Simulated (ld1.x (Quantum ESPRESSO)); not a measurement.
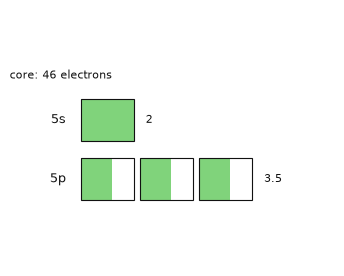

The valence shells of the reference configuration: a box for each of the 2l + 1 orbitals, shaded by the share of the shell that is filled, with the electron count at the right.

# Pseudopotential generation: Te (part 1 of 2)

- system: tellurium (Te, Z = 52), core [Kr] 4d10, reference valence 5s2 5p3.5 (an ion of charge +0.5), valence charge 6.
- method: TM potential, PW91, scalar-relativistic, made with ld1.x (Quantum ESPRESSO) 7.5

### The input
```
 &input
   title='Te', zed=52., rel=1, dft='PW91', iswitch=3,
   config='[Kr] 4d10 5s2 5p3.5',
   nld=2, rlderiv=1.75, eminld=-3.0, emaxld=5.0, deld=0.02
 /
 &inputp
   pseudotype=2, tm=.true., lloc=1,
   nlcc=.true., rcore=1.40,
   file_pseudopw='Te.UPF', file_wfcaegen='ae.wfc', file_wfcncgen='nc.wfc', file_beta='beta', file_chi='chi'
 /
2
5S  1  0   2.00   0.00  1.35  1.35  0.0
5P  2  1   3.50   0.00  1.60  1.60  0.0
 &test
   configts(1)='5s2 5p3.5'
 /
```

### Input of the test run
```
 &input
   title='Te', zed=52., rel=1, dft='PW91', iswitch=2,
   config='[Kr] 4d10 5s2 5p3.5'
 /
 &test
   file_pseudo='Te.UPF', nconf=8,
   configts(1)='5s2 5p3.5',
   configts(2)='5s2 5p4',
   configts(3)='5s2 5p3',
   configts(4)='5s2 5p2',
   configts(5)='5s2 5p0',
   configts(6)='5s0 5p6',
   configts(7)='5s2 5p4.3',
   configts(8)='5s2 5p1'
 /
```

Launched with:
```bash
ld1.x < Te.in > Te.out
```

### Output
```
     Program LD1 v.7.5
     --------------------------- All-electron run ----------------------------

     Te
     scalar relativistic calculation

     atomic number is 52.00
     dft =PW91   lsd =0 sic =0 latt =0  beta=0.20 tr2=1.0E-14
     Exchange-correlation= PW91
                           (   1   4   2   2   0   0   0)
     mesh =1245 r(mesh) =  99.36066 a.u. xmin = -7.00 dx = 0.01250
     1 Ry =  13.60569312 eV, c = 137.03599908

     n l     nl                  e(Ry)          e(Ha)          e(eV)
     1 0     1S 1( 2.00)     -2325.3071     -1162.6536    -31637.4154
     2 0     2S 1( 2.00)      -356.8642      -178.4321     -4855.3846
     2 1     2P 1( 6.00)      -320.4065      -160.2033     -4359.3531
     3 0     3S 1( 2.00)       -71.2712       -35.6356      -969.6935
     3 1     3P 1( 6.00)       -59.4209       -29.7105      -808.4630
     4 0     4S 1( 2.00)       -12.4032        -6.2016      -168.7537
     4 1     4P 1( 6.00)        -8.7304        -4.3652      -118.7831
     3 2     3D 1(10.00)       -41.4979       -20.7490      -564.6081
     4 2     4D 1(10.00)        -3.3831        -1.6916       -46.0300
     5 0     5S 1( 2.00)        -1.4125        -0.7063       -19.2184
     5 1     5P 1( 3.50)        -0.7162        -0.3581        -9.7442

     final scf error:  5.4E-15 reached in  34 iterations

     Etot =  -13590.605512 Ry,   -6795.302756 Ha, -184909.607950 eV

     Ekin =   14239.751258 Ry,    7119.875629 Ha,  193741.685763 eV
     Encl =  -32858.342180 Ry,  -16429.171090 Ha, -447060.520227 eV
     Eh   =    5380.715463 Ry,    2690.357732 Ha,   73208.363376 eV
     Exc  =    -352.730053 Ry,    -176.365027 Ha,   -4799.136862 eV

     normalization and overlap integrals

     s(1S/1S) =  1.000000  <r> =   0.0278  <r2> =    0.0010  r(max) =   0.0178
     s(2S/2S) =  1.000000  <r> =   0.1198  <r2> =    0.0169  r(max) =   0.1014
     s(2P/2P) =  1.000000  <r> =   0.1047  <r2> =    0.0134  r(max) =   0.0810
     s(3S/3S) =  1.000000  <r> =   0.3221  <r2> =    0.1186  r(max) =   0.2934
     s(3P/3P) =  1.000000  <r> =   0.3203  <r2> =    0.1190  r(max) =   0.2861
     s(4S/4S) =  1.000000  <r> =   0.7645  <r2> =    0.6606  r(max) =   0.7038
     s(4P/4P) =  1.000000  <r> =   0.8209  <r2> =    0.7686  r(max) =   0.7399
     s(3D/3D) =  1.000000  <r> =   0.2968  <r2> =    0.1043  r(max) =   0.2372
     s(4D/4D) =  1.000000  <r> =   0.9714  <r2> =    1.1095  r(max) =   0.8076
     s(5S/5S) =  1.000000  <r> =   2.0569  <r2> =    4.7926  r(max) =   1.7749
     s(5P/5P) =  1.000000  <r> =   2.5662  <r2> =    7.5718  r(max) =   2.1410

     ------------------------ End of All-electron run ------------------------

     --------------------- Generating NC pseudopotential ---------------------

      Generating local pot.: lloc=1, matching radius rcloc =   1.6000

      Computing core charge for nlcc:

       r > 1.42 : true rho core
       r < 1.42 : rho core = a sin(br)/r    a=   8.29  b=   1.90

      Integrated core pseudo-charge :   8.08

      Wfc   5S  rcut= 1.348  Using Troullier-Martins method

     ------------------- End of pseudopotential generation -------------------

     --------------------------- All-electron run ----------------------------

     Te
     scalar relativistic calculation

     atomic number is 52.00
     dft =PW91   lsd =0 sic =0 latt =0  beta=0.20 tr2=1.0E-14
     Exchange-correlation= PW91
                           (   1   4   2   2   0   0   0)
     mesh =1245 r(mesh) =  99.36066 a.u. xmin = -7.00 dx = 0.01250
     1 Ry =  13.60569312 eV, c = 137.03599908

     n l     nl                  e(Ry)          e(Ha)          e(eV)
     1 0     1S 1( 2.00)     -2325.3071     -1162.6536    -31637.4154
     2 0     2S 1( 2.00)      -356.8642      -178.4321     -4855.3846
     2 1     2P 1( 6.00)      -320.4065      -160.2033     -4359.3531
     3 0     3S 1( 2.00)       -71.2712       -35.6356      -969.6935
     3 1     3P 1( 6.00)       -59.4209       -29.7105      -808.4630
     4 0     4S 1( 2.00)       -12.4032        -6.2016      -168.7537
     4 1     4P 1( 6.00)        -8.7304        -4.3652      -118.7831
     3 2     3D 1(10.00)       -41.4979       -20.7490      -564.6081
     4 2     4D 1(10.00)        -3.3831        -1.6916       -46.0300
     5 0     5S 1( 2.00)        -1.4125        -0.7063       -19.2184
     5 1     5P 1( 3.50)        -0.7162        -0.3581        -9.7442

     final scf error:  5.4E-15 reached in  34 iterations

     Etot =  -13590.605512 Ry,   -6795.302756 Ha, -184909.607950 eV

     Ekin =   14239.751258 Ry,    7119.875629 Ha,  193741.685763 eV
     Encl =  -32858.342180 Ry,  -16429.171090 Ha, -447060.520227 eV
     Eh   =    5380.715463 Ry,    2690.357732 Ha,   73208.363376 eV
     Exc  =    -352.730053 Ry,    -176.365027 Ha,   -4799.136862 eV

     normalization and overlap integrals

     s(1S/1S) =  1.000000  <r> =   0.0278  <r2> =    0.0010  r(max) =   0.0178
     s(2S/2S) =  1.000000  <r> =   0.1198  <r2> =    0.0169  r(max) =   0.1014
     s(2P/2P) =  1.000000  <r> =   0.1047  <r2> =    0.0134  r(max) =   0.0810
     s(3S/3S) =  1.000000  <r> =   0.3221  <r2> =    0.1186  r(max) =   0.2934
     s(3P/3P) =  1.000000  <r> =   0.3203  <r2> =    0.1190  r(max) =   0.2861
     s(4S/4S) =  1.000000  <r> =   0.7645  <r2> =    0.6606  r(max) =   0.7038
     s(4P/4P) =  1.000000  <r> =   0.8209  <r2> =    0.7686  r(max) =   0.7399
     s(3D/3D) =  1.000000  <r> =   0.2968  <r2> =    0.1043  r(max) =   0.2372
     s(4D/4D) =  1.000000  <r> =   0.9714  <r2> =    1.1095  r(max) =   0.8076
     s(5S/5S) =  1.000000  <r> =   2.0569  <r2> =    4.7926  r(max) =   1.7749
     s(5P/5P) =  1.000000  <r> =   2.5662  <r2> =    7.5718  r(max) =   2.1410

     ------------------------ End of All-electron run ------------------------

     Computing logarithmic derivative in   1.74199
     Message from routine run_pseudo:
     Warning: convergence not achieved
     Computing logarithmic derivative in   1.74199
     Computing the partial wave expansion
     R is outside the sphere for l=    0 j= 0.00
       no projector for channel:   1

     ---------------------- Testing the pseudopotential ----------------------

     Te
     scalar relativistic calculation

     atomic number is 52.00   valence charge is  6.00
     dft =PW91   lsd =0 sic =0 latt =0  beta=0.20 tr2=1.0E-14
     mesh =1245 r(mesh) =  99.36066 xmin = -7.00 dx = 0.01250

     n l     nl             e AE (Ry)        e PS (Ry)    De AE-PS (Ry)
     1 0     5S   1( 2.00)       -1.41253       -1.41251       -0.00002
     2 1     5P   1( 3.50)       -0.71619       -0.71618       -0.00001

     eps = 7.3E-13  iter =201

     Etot =  -13590.605512 Ry,   -6795.302756 Ha, -184909.607950 eV
     Etotps =   -26.742171 Ry,     -13.371085 Ha,    -363.845772 eV

     Ekin =       5.303082 Ry,       2.651541 Ha,      72.152100 eV
     Encl =     -28.703840 Ry,     -14.351920 Ha,    -390.535643 eV
     Ehrt =      11.464860 Ry,       5.732430 Ha,     155.987364 eV
     Ecxc =     -14.733716 Ry,      -7.366858 Ha,    -200.462419 eV
     (Ecc =     -10.608798 Ry,      -5.304399 Ha,    -144.340050 eV)
     Epseu=      -0.072556 Ry,      -0.036278 Ha,      -0.987174 eV

     ---------------------- End of pseudopotential test ----------------------
```

### Output of the test run (extracts)
```
     ---------------------- Testing the pseudopotential ----------------------

     Te
     scalar relativistic calculation

     atomic number is 52.00   valence charge is  6.00
     dft =PW91   lsd =0 sic =0 latt =0  beta=0.20 tr2=1.0E-14
     mesh =1245 r(mesh) =  99.36066 xmin = -7.00 dx = 0.01250

     n l     nl             e AE (Ry)        e PS (Ry)    De AE-PS (Ry)
     1 0     5S   1( 2.00)       -1.41253       -1.41251       -0.00002
     2 1     5P   1( 3.50)       -0.71619       -0.71618       -0.00001

     eps = 7.3E-15  iter = 28

     Etot =  -13590.605511 Ry,   -6795.302755 Ha, -184909.607938 eV
     Etotps =   -26.742171 Ry,     -13.371086 Ha,    -363.845773 eV

     Ekin =       5.303082 Ry,       2.651541 Ha,      72.152100 eV
     Encl =     -28.703840 Ry,     -14.351920 Ha,    -390.535644 eV
     Ehrt =      11.464860 Ry,       5.732430 Ha,     155.987365 eV
     Ecxc =     -14.733716 Ry,      -7.366858 Ha,    -200.462419 eV
     (Ecc =     -10.608798 Ry,      -5.304399 Ha,    -144.340050 eV)
     Epseu=      -0.072556 Ry,      -0.036278 Ha,      -0.987174 eV

     ---------------------- End of pseudopotential test ----------------------

     ---------------------- Testing the pseudopotential ----------------------

     Te
     scalar relativistic calculation

     atomic number is 52.00   valence charge is  6.00
     dft =PW91   lsd =0 sic =0 latt =0  beta=0.20 tr2=1.0E-14
     mesh =1245 r(mesh) =  99.36066 xmin = -7.00 dx = 0.01250

     n l     nl             e AE (Ry)        e PS (Ry)    De AE-PS (Ry)
     1 0     5S   1( 2.00)       -1.11582       -1.11589        0.00008
     2 1     5P   1( 4.00)       -0.44110       -0.44120        0.00010

     eps = 6.6E-15  iter =154

     Etot =  -13590.893886 Ry,   -6795.446943 Ha, -184913.531478 eV
     Etotps =   -27.030639 Ry,     -13.515320 Ha,    -367.770585 eV
     dEtot_ae =      -0.288375 Ry
     dEtot_ps =      -0.288468 Ry,   Delta E=       0.000094 Ry

     Ekin =       5.455326 Ry,       2.727663 Ha,      74.223498 eV
     Encl =     -30.592223 Ry,     -15.296111 Ha,    -416.228394 eV
     Ehrt =      13.161940 Ry,       6.580970 Ha,     179.077320 eV
     Ecxc =     -14.985466 Ry,      -7.492733 Ha,    -203.887647 eV
     (Ecc =     -10.608798 Ry,      -5.304399 Ha,    -144.340050 eV)
     Epseu=      -0.070218 Ry,      -0.035109 Ha,      -0.955361 eV

     ---------------------- End of pseudopotential test ----------------------

     ---------------------- Testing the pseudopotential ----------------------

     Te
     scalar relativistic calculation

     atomic number is 52.00   valence charge is  6.00
     dft =PW91   lsd =0 sic =0 latt =0  beta=0.20 tr2=1.0E-14
     mesh =1245 r(mesh) =  99.36066 xmin = -7.00 dx = 0.01250

     n l     nl             e AE (Ry)        e PS (Ry)    De AE-PS (Ry)
     1 0     5S   1( 2.00)       -1.72953       -1.72964        0.00011
     2 1     5P   1( 3.00)       -1.01042       -1.01044        0.00002

     eps = 5.9E-15  iter = 28

     Etot =  -13590.174702 Ry,   -6795.087351 Ha, -184903.746488 eV
     Etotps =   -26.311257 Ry,     -13.155629 Ha,    -357.982895 eV
     dEtot_ae =       0.430809 Ry
     dEtot_ps =       0.430914 Ry,   Delta E=      -0.000105 Ry

     Ekin =       5.092721 Ry,       2.546361 Ha,      69.290001 eV
     Encl =     -26.668325 Ry,     -13.334163 Ha,    -362.841049 eV
     Ehrt =       9.797153 Ry,       4.898576 Ha,     133.297055 eV
     Ecxc =     -14.457371 Ry,      -7.228685 Ha,    -196.702548 eV
     (Ecc =     -10.608798 Ry,      -5.304399 Ha,    -144.340050 eV)
     Epseu=      -0.075436 Ry,      -0.037718 Ha,      -1.026353 eV

     ---------------------- End of pseudopotential test ----------------------

     ---------------------- Testing the pseudopotential ----------------------

     Te
     scalar relativistic calculation

     atomic number is 52.00   valence charge is  6.00
     dft =PW91   lsd =0 sic =0 latt =0  beta=0.20 tr2=1.0E-14
     mesh =1245 r(mesh) =  99.36066 xmin = -7.00 dx = 0.01250

     n l     nl             e AE (Ry)        e PS (Ry)    De AE-PS (Ry)
     1 0     5S   1( 2.00)       -2.41239       -2.41428        0.00189
     2 1     5P   1( 2.00)       -1.64556       -1.64693        0.00138

     eps = 3.4E-15  iter = 21

     Etot =  -13588.851780 Ry,   -6794.425890 Ha, -184885.747210 eV
     Etotps =   -24.987499 Ry,     -12.493750 Ha,    -339.972248 eV
     dEtot_ae =       1.753731 Ry
     dEtot_ps =       1.754672 Ry,   Delta E=      -0.000941 Ry

     Ekin =       4.497186 Ry,       2.248593 Ha,      61.187338 eV
     Encl =     -22.236103 Ry,     -11.118052 Ha,    -302.537597 eV
     Ehrt =       6.680751 Ry,       3.340375 Ha,      90.896246 eV
     Ecxc =     -13.846529 Ry,      -6.923264 Ha,    -188.391623 eV
     (Ecc =     -10.608798 Ry,      -5.304399 Ha,    -144.340050 eV)
     Epseu=      -0.082804 Ry,      -0.041402 Ha,      -1.126612 eV

     ---------------------- End of pseudopotential test ----------------------

     ---------------------- Testing the pseudopotential ----------------------

     Te
     scalar relativistic calculation

     atomic number is 52.00   valence charge is  6.00
     dft =PW91   lsd =0 sic =0 latt =0  beta=0.20 tr2=1.0E-14
     mesh =1245 r(mesh) =  99.36066 xmin = -7.00 dx = 0.01250

     n l     nl             e AE (Ry)        e PS (Ry)    De AE-PS (Ry)
     1 0     5S   1( 2.00)       -3.92266       -3.94577        0.02312  !
     2 1     5P   1( 0.00)       -3.05601       -3.07834        0.02233  !

     eps = 9.9E-15  iter = 40

     Etot =  -13584.178245 Ry,   -6792.089122 Ha, -184822.160523 eV
     Etotps =   -20.295574 Ry,     -10.147787 Ha,    -276.135354 eV
     dEtot_ae =       6.427266 Ry
     dEtot_ps =       6.446597 Ry,   Delta E=      -0.019330 Ry

     Ekin =       2.561777 Ry,       1.280889 Ha,      34.854756 eV
     Encl =     -12.232707 Ry,      -6.116354 Ha,    -166.434459 eV
     Ehrt =       1.929148 Ry,       0.964574 Ha,      26.247396 eV
     Ecxc =     -12.448598 Ry,      -6.224299 Ha,    -169.371805 eV
     (Ecc =     -10.608798 Ry,      -5.304399 Ha,    -144.340050 eV)
     Epseu=      -0.105194 Ry,      -0.052597 Ha,      -1.431242 eV

     ---------------------- End of pseudopotential test ----------------------
```

(Continued in part 2.) Outcome of the run: generated, with a ghost state.

Timing: the run behind this took 1.8 s of wall time on one thread (processor not recorded).
